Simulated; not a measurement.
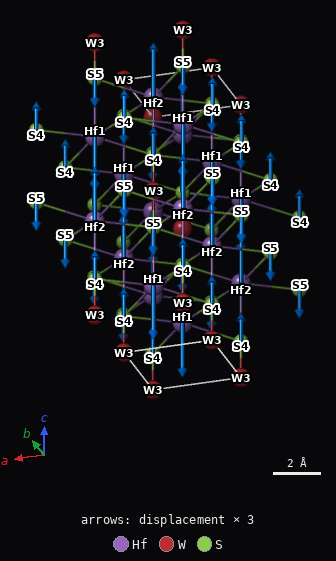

This is a relaxation of a crystal of Hf₂WS₂ (a generated structure, set up in I4/mmm) (coarse preliminary run). The starting structure is drawn; blue arrows show the displacements (the part carried along by the change of the cell is left out), magnified 3 times.

Style: ball-and-stick. Shown: the conventional cell (2 times the calculation's cell), repeated 1 × 2 × 1 with one cell outlined, from a free direction. Lengths and directions refer to the drawn axes.

The calculation used DFT PBE, scalar-relativistic, plane waves, PAW. (plane-wave cutoff 420 eV; k-point mesh 6 × 6 × 6; occupations gaussian; smearing width 0.1 eV; no spin polarisation; cell and atoms relaxed; force threshold 0.04 eV/Å; at most 70 steps)

Q: Atoms of which element are displaced furthest, and by how much?

A: Hafnium: up to 0.87 Å, against 0.46 Å for sulfur.

Q: What happened in the run?

A: The largest moves relative to the cell, 0.87 Å, are those of Hf1 and Hf2. Hf2 goes along +c. Largest moves by element: Hf 0.87 Å, S 0.46 Å. W stays in place. The volume changes by −5.9 %, with a = b 3.964 → 3.422 Å (−13.7 %), c 12.871 → 16.244 Å (+26.2 %). Some distances before and after: Hf1–S5 2.740 → 3.867 Å, W3–S4 1.708 → 2.615 Å, Hf1–Hf2 3.975 → 3.281 Å, Hf1–Hf1 3.964 → 3.422 Å. Near contacts open: Hf1–S5 (2.74 → 3.87 Å), Hf2–S4 (2.74 → 3.87 Å). Bond angles that change, for instance: S4–Hf1–S4 168.6° → 136.1°, Hf1–S4–Hf1 168.6° → 136.1°, Hf1–S4–W3 95.7° → 68.1°. The space group stays I4/mmm (No. 139). The energy falls by 3450 meV per atom in 13 accepted moves (15 points after the start). Largest force component: 33 eV/Å at the start, 0.0021 eV/Å at the end. Pressure: 36.11 GPa at the start and 0.00 GPa at the end. At 2 points the geometry stayed and the basis and grid were re-selected for the new cell (energy shift of 3.3 meV per atom at most each time).

The PBE cell relaxation behind this (5 atoms in its input) needed 2.5 min of wall time on one thread of AMD EPYC 7R43 (Zen 3), with a peak memory of 0.51 GiB. The command was `dft run input.yaml --threads 1 --pin off --max-ram 2560MiB --backend cpu --events-out ev --progress --plain --runs-dir out`. The host was shared, so the time is rough. The program was a development build.
